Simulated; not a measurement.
```sh
dft run in.yaml --threads 2 --pin off --events-out ev --progress --plain --max-ram 4352MiB
```

```yaml
crystal:
  periodic: [false, false, false]
  atoms:
    - {symbol: B, position_ang: [0.367293, -0.948092, 0.869650]}
    - {symbol: C, position_ang: [1.217460, -0.053972, 1.518924]}
    - {symbol: Si, position_ang: [0.388314, 0.816650, 0.116343]}
    - {symbol: C, position_ang: [-0.583810, -0.847496, -0.342799]}
    - {symbol: H, position_ang: [1.189192, 1.288222, -1.071405]}
    - {symbol: H, position_ang: [-0.594556, 1.929485, 0.381103]}
    - {symbol: H, position_ang: [-0.318289, -1.334593, -1.284451]}
    - {symbol: H, position_ang: [-1.665615, -0.850205, -0.187365]}
basis:
  gaussian: {orbitals: "def2-TZVPPD.json"}
total_charge: -1
hamiltonian: {xc: pbe, dispersion: d4}
```

Work out the structure from the coordinates.

Formula C2H4BSi(-). This geometry has Cs symmetry.

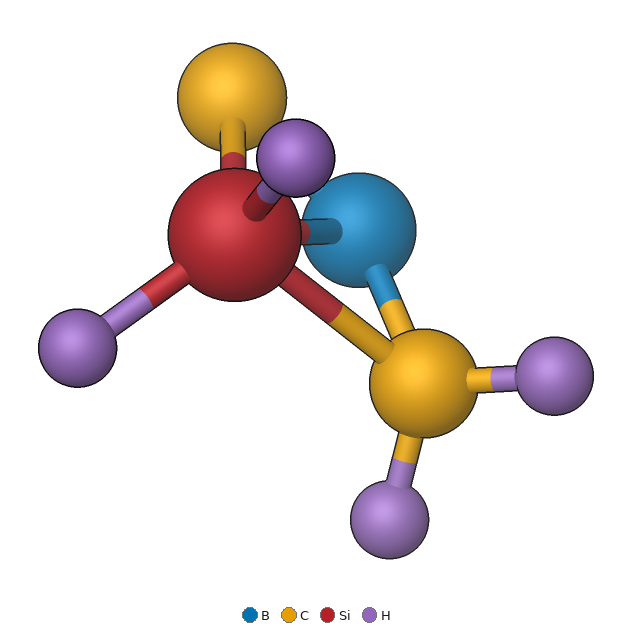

The PBE-D4/def2-TZVPPD run behind this (8 atoms in its input) took 1.6 s (wall time) on 2 threads of Intel Xeon 6975P-C. The host was shared, and the program was a development build.
